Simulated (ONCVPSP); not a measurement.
**Pseudopotential generation, with input and output: Gd**

System: gadolinium (Gd, Z = 64), core [Xe], reference valence 4f7 5d1 6s1 (an ion of charge +1), valence charge 10.
Method: ONCV potential, PBE, scalar-relativistic, made with ONCVPSP 4.0.1.

### What the run reported

```tsv
quantity	value
outcome	ended with an error
hardware	1 CPU thread, shared host
wall time	1.3 s
```

### What went wrong

The generator stopped with the message “ERROR pspot: first pseudo wave function has node, program will stop”. In words: the optimised pseudo-wave of the first projector has a node, so the radial equation cannot be inverted for a potential. It was at work on the p channel when it stopped.

### Input
```
# ATOM AND REFERENCE CONFIGURATION
# atsym  z   nc   nv     iexc    psfile
  Gd 64.00   11    3        4      upf
#
#   n    l    f
    1    0    2.00
    2    0    2.00
    2    1    6.00
    3    0    2.00
    3    1    6.00
    3    2   10.00
    4    0    2.00
    4    1    6.00
    4    2   10.00
    5    0    2.00
    5    1    6.00
    4    3    7.00
    5    2    1.00
    6    0    1.00
#
# PSEUDOPOTENTIAL AND OPTIMIZATION
# lmax
    3
#
#   l,   rc,      ep,       ncon, nbas, qcut
    0    3.45    0.00    4    8    1.80
    1    2.65    0.34    4    9    3.30
    2    2.85    0.00    3    8    6.40
    3    1.25    0.00    4    9   12.20
#
# LOCAL POTENTIAL
# lloc, lpopt,  rc(5),   dvloc0
    4    1    1.25    0.00
#
# VANDERBILT-KLEINMAN-BYLANDER PROJECTORs
# l, nproj, debl
    0    2    1.20
    1    2    2.10
    2    2    3.70
    3    2    0.40
#
# MODEL CORE CHARGE
# icmod, fcfact, rcfact
    3    4.50    1.25
#
# LOG DERIVATIVE ANALYSIS
# epsh1, epsh2, depsh
   -2.00    5.00    0.02
#
# OUTPUT GRID
# rlmax, drl
    6.00    0.01
#
# TEST CONFIGURATIONS
# ncnf
    4
# nvcnf
#   n    l    f
    3
    4    3    7.00
    5    2    1.00
    6    0    2.00
#
    3
    4    3    7.00
    5    2    1.00
    6    0    0.00
#
    3
    4    3    7.00
    5    2    0.00
    6    0    0.00
#
    3
    4    3    7.00
    5    2    1.00
    6    0    1.50
#
```

Launched with:
```bash
oncvpsp.x < Gd.dat > Gd.out
```

### Log (extracts)
```
ONCVPSP  (Optimized Norm-Conservinng Vanderbilt PSeudopotential)
scalar-relativistic version 4.0.1

#   n    l    f        energy (Ha)
    1    0    2.00    -1.8415576E+03
    2    0    2.00    -3.0425928E+02
    2    1    6.00    -2.7076474E+02
    3    0    2.00    -6.7633347E+01
    3    1    6.00    -5.7258843E+01
    3    2   10.00    -4.3571345E+01
    4    0    2.00    -1.3809539E+01
    4    1    6.00    -1.0390203E+01
    4    2   10.00    -5.6614586E+00
    5    0    2.00    -2.0609064E+00
    5    1    6.00    -1.2346353E+00
    4    3    7.00    -5.5235424E-01
    5    2    1.00    -3.0882791E-01
    6    0    1.00    -3.4088189E-01

Reference configufation results
  iterations    28
  all-electron total energy (Ha)   -1.12708755D+04

Begin loop to  construct optimized pseudo wave functions
and semi-local pseudopoentials for all angular momenta

   Wellstate for l =  0  n =  8
     eigenvalue =   0.8591
     asymptotic potential =   1.3591
     half-point radius =  6.2184

Calculating optimized projector #   1

 for l=   0

    Fraction of norm inside rc  0.470112
    Optimizing pswf for qcut=   1.80 a_B^-1,  ecut=   1.61 Ha
    Residual kinetic energy error=  2.42D-03 Ha

    Energy error per electron        Cutoff
         Ha          eV             Ha
         0.01000     0.27211        1.13
         0.00100     0.02721        2.62
         0.00010     0.00272       12.49
         0.00001     0.00027       15.06

Calculating optimized projector #   2

 for l=   0

    Fraction of norm inside rc  0.171954
    Optimizing pswf for qcut=   1.80 a_B^-1,  ecut=   1.61 Ha
    Residual kinetic energy error=  1.22D-01 Ha

    Energy error per electron        Cutoff
         Ha          eV             Ha
         0.01000     0.27211        3.66
         0.00100     0.02721       12.99
         0.00010     0.00272       18.31
         0.00001     0.00027       20.49

   Wellstate for l =  1  n =  7
     eigenvalue =   0.3400
     asymptotic potential =   0.8400
     half-point radius =  6.4410

   Wellstate for l =  1  n =  8
     eigenvalue =   2.4400
     asymptotic potential =   2.9400
     half-point radius =  4.3377

Calculating optimized projector #   1

 for l=   1

    Fraction of norm inside rc  0.128424
    Optimizing pswf for qcut=   3.30 a_B^-1,  ecut=   5.44 Ha
    Residual kinetic energy error=  1.59D-03 Ha
 ERROR pspot:  first pseudo wave function has node,          program will stop
 ERROR pspot: try changing psp parameters for this l
```

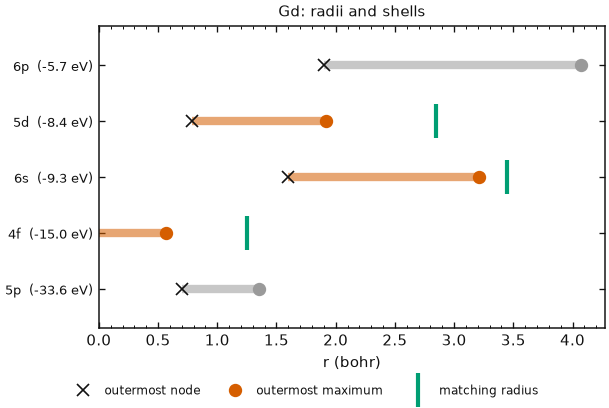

Fig. 1: Outer shells of the all-electron reference atom: each bar runs from the outermost node (or the nucleus) to the outermost maximum of u(r); the tick is the radius chosen for the pseudo-wave. Shells without a tick have no pseudo-wave of their own. Levels, nodes and maxima are from ld1.x, scalar-relativistic.

- Radii against the shells: 4f: 1.25 bohr, outside the maximum; 6s: 3.45 bohr, outside the maximum; 5d: 2.85 bohr, outside the maximum.
